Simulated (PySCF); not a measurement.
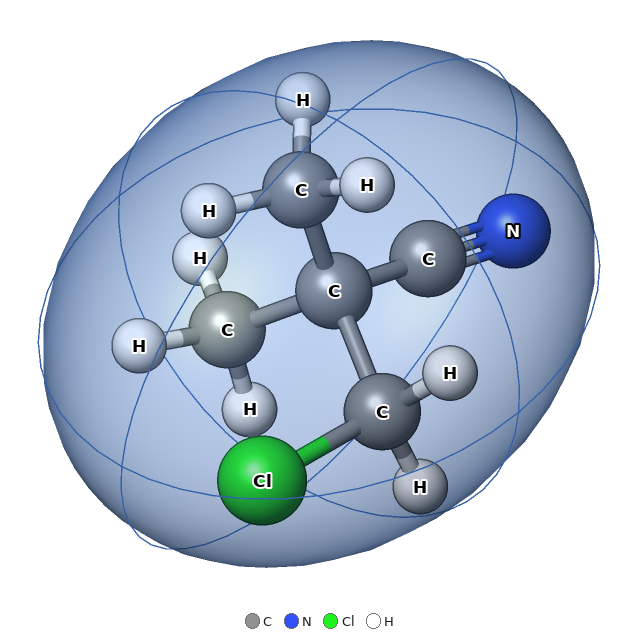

The ellipsoid shows the static dipole polarisability: its half-axes are proportional to the principal values. Geometry: a distorted geometry made from a computed GFN2-xTB structure, not a minimum. Level of theory: CAM-B3LYP/def2-SVPD (PySCF 2.14.0).

Give the principal values, the mean and the anisotropy.

Answer. Principal values 68.6, 70.3, 93.5 bohr³; mean 77.5 bohr³ (11.48 Å³); anisotropy 24.1 bohr³, so the longest axis is 1.36 times the shortest.

Run time: the TDDFT CAM-B3LYP/def2-SVPD run behind this (15 atoms in its input) needed 72 s of wall time on one thread (processor not recorded).
